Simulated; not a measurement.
A series of calculations on SiPNH$_{6}$S

### Relaxation

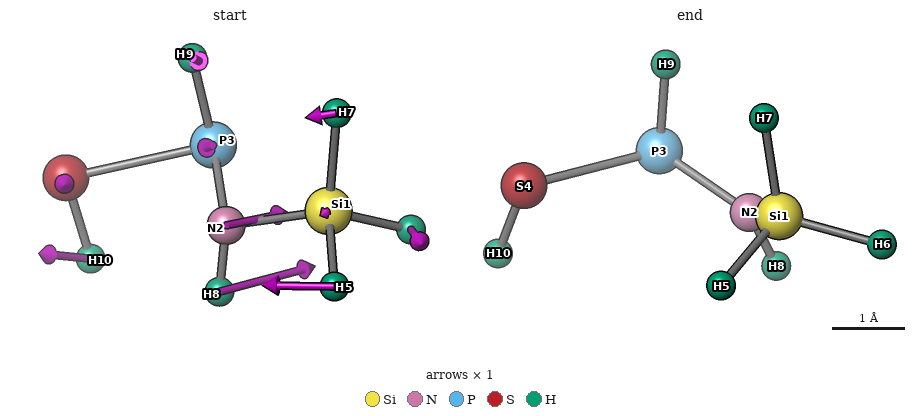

The structure of SiPNH6S before (left) and after (right) a relaxation, at one scale. The purple arrows give the displacements, at their true length.

Style: ball-and-stick. Shown from a free direction.

The run was meant to prepare an end point of a later path (torsion) calculation, from a guessed geometry; whether the relaxed structure still is that end point isn't judged here.

Method: RKS B3LYP/def2-SVP. Set-up: no spin polarisation; force threshold 0.015 eV/Å; at most 40 steps.

Q: Describe what moved and what it gained.

A: Over 31 accepted moves (33 points after the start) the energy falls by 1.087 eV. The largest force component goes from 3.7 to 0.0084 eV/Å. The line search rejected the trial steps at points 18, 28 of the run, counted from 0. The forces were under the threshold at step 17 (counted from 0), but the run went on from there. H8 moves most after the best rigid fit: 1.78 Å. Largest moves by element: H 1.78 Å, N 1.25 Å, S 1.07 Å, P 0.49 Å, Si 0.17 Å. Among the contacts that change: Si1–P3 2.721 → 3.151 Å, Si1–N2 1.637 → 1.759 Å, N2–P3 1.671 → 1.720 Å, Si1–H5 1.537 → 1.493 Å. Bond angles that change, for instance: Si1–N2–P3 110.7° → 129.8°, N2–P3–S4 97.8° → 107.9°, N2–Si1–H5 107.6° → 114.1°. Cost: 70 s on 2 threads of Arm Neoverse V2, on a shared host, peak memory 0.21 GiB.

### Relaxation

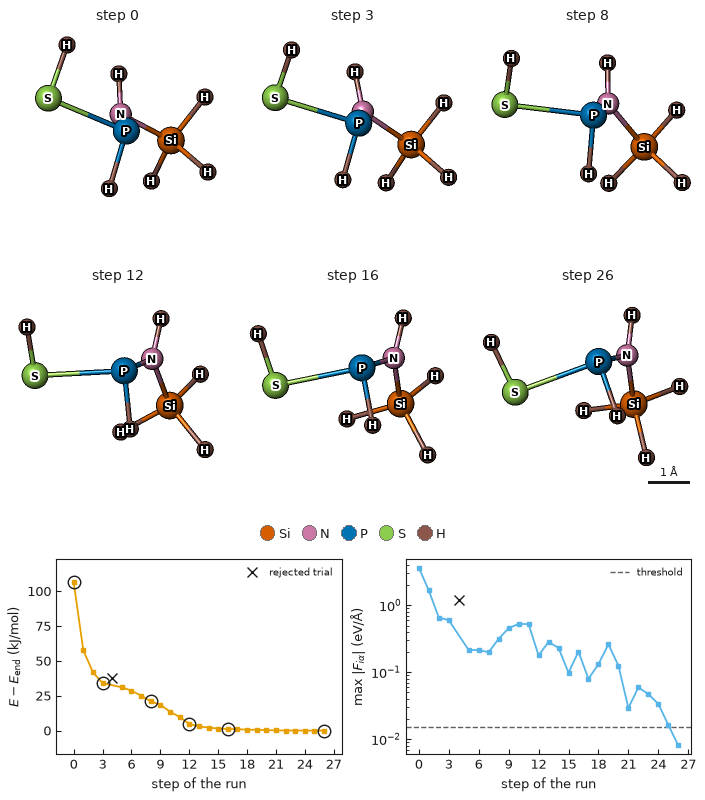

Frames of a relaxation of SiPNH₆S, marked on the history of the run. Style: ball-and-stick. Shown from a free direction.

The run was meant to prepare an end point of a later path (torsion) calculation, from a guessed geometry; whether the relaxed structure still is that end point isn't judged here.

These are results of RKS B3LYP/def2-SVP, not measurements. (no spin polarisation; force threshold 0.015 eV/Å; at most 40 steps)

### What happens along the run?

An H atom moves most after the best rigid fit: 1.53 Å. Largest moves by element: H 1.53 Å, N 1.08 Å, S 1.01 Å, P 0.79 Å, Si 0.20 Å. Among the contacts that change: P–Si 2.721 → 3.152 Å, N–Si 1.637 → 1.760 Å, N–P 1.671 → 1.720 Å, H–Si 1.537 → 1.489 Å. Bond angles that change, for instance: Si–N–P 110.7° → 129.9°, N–P–S 97.8° → 108.0°, S–P–H 96.5° → 90.1°. The energy falls by 106.3 kJ/mol in 25 accepted moves (26 points after the start). Largest force component: 3.7 eV/Å at the start, 0.0081 eV/Å at the end. The line search rejected the trial step at point 4 of the run, counted from 0. The run took 57 s on 2 threads of Arm Neoverse V2, on a shared host, peak memory 0.21 GiB. From step 0 to 3: an H atom moves most (0.50 Å), energy −72.2 kJ/mol. From step 3 to 8: an H atom moves most (0.47 Å), energy −13.1 kJ/mol. From step 8 to 12: an H atom moves most (0.60 Å), energy −16.1 kJ/mol. From step 12 to 16: an H atom moves most (0.51 Å), energy −3.60 kJ/mol. From step 16 to 26: an H atom moves most (0.45 Å), energy −1.22 kJ/mol.

| step | E − E(0), kJ/mol | largest force component, eV/Å | note |
| --- | --- | --- | --- |
| 0 | 0.00 | 3.6644 |  |
| 1 | -48.68 | 1.6739 |  |
| 2 | -64.50 | 0.6576 |  |
| 3 | -72.22 | 0.6022 |  |
| 4 | -68.75 | 1.2044 | rejected |
| 5 | -75.23 | 0.2148 |  |
| 6 | -77.64 | 0.2154 |  |
| 7 | -81.21 | 0.1997 |  |
| 8 | -85.36 | 0.3164 |  |
| 9 | -87.74 | 0.4565 |  |
| 10 | -92.67 | 0.5291 |  |
| 11 | -96.53 | 0.5255 |  |
| 12 | -101.48 | 0.1784 |  |
| 13 | -103.33 | 0.2849 |  |
| 14 | -104.10 | 0.2316 |  |
| 15 | -104.81 | 0.0987 |  |
| 16 | -105.08 | 0.2035 |  |
| 17 | -105.21 | 0.0796 |  |
| 18 | -105.66 | 0.1326 |  |
| 19 | -105.71 | 0.2612 |  |
| 20 | -105.98 | 0.1261 |  |
| 21 | -106.12 | 0.0294 |  |
| 22 | -106.23 | 0.0594 |  |
| 23 | -106.24 | 0.0473 |  |
| 24 | -106.26 | 0.0337 |  |
| 25 | -106.30 | 0.0164 |  |
| 26 | -106.30 | 0.0081 |  |

### Path

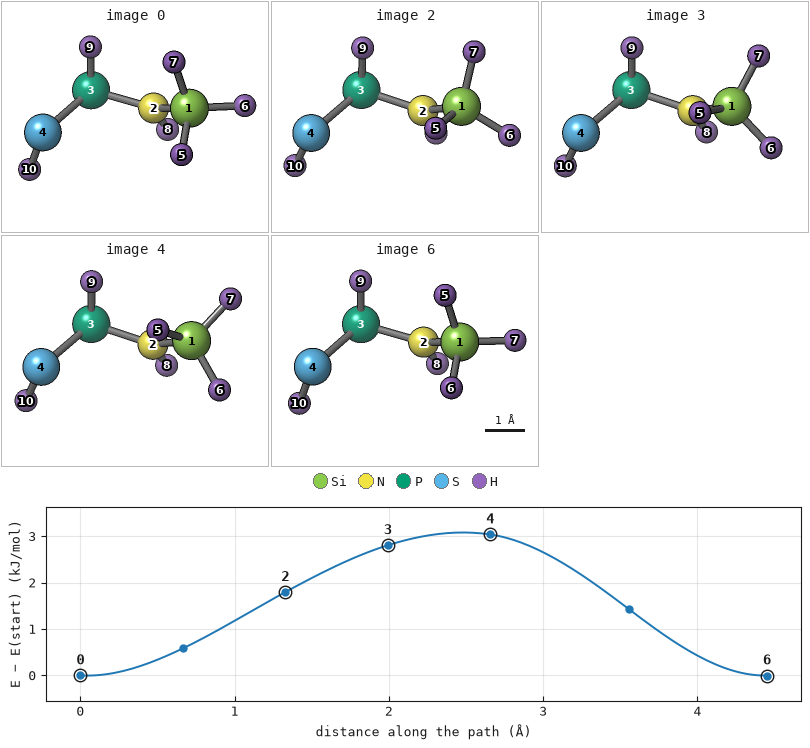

A nudged-elastic-band calculation for SiPNH6S. Images are numbered from 0 (start) to 6 (end). Style: ball-and-stick. Shown at a tilt.

Theory: RKS B3LYP/def2-SVP. Run with 5 movable images; climbing image; force threshold 0.05 eV/Å; iteration limit 60; starting path through a guess of the saddle point.

**What happens along the path, and what is the barrier?**

The motion is a rotation about the Si1–N2 bond by about 120°. No bond forms or breaks between the ends. Among the angles between lasting bonds that change up to the highest image: N2–Si1–H5 114.1° → 108.1°, N2–Si1–H7 107.3° → 112.0°. The barrier is about 3.04 kJ/mol in both directions, with image 4 at the top; the ends have the same energy. The band converged in 35 iterations. The largest component of the band force went from 180 to 0.025 eV/Å. The climbing image converged on the top of the path. Its vibrational analysis gives one imaginary mode (82i cm⁻¹), as a transition state must have.
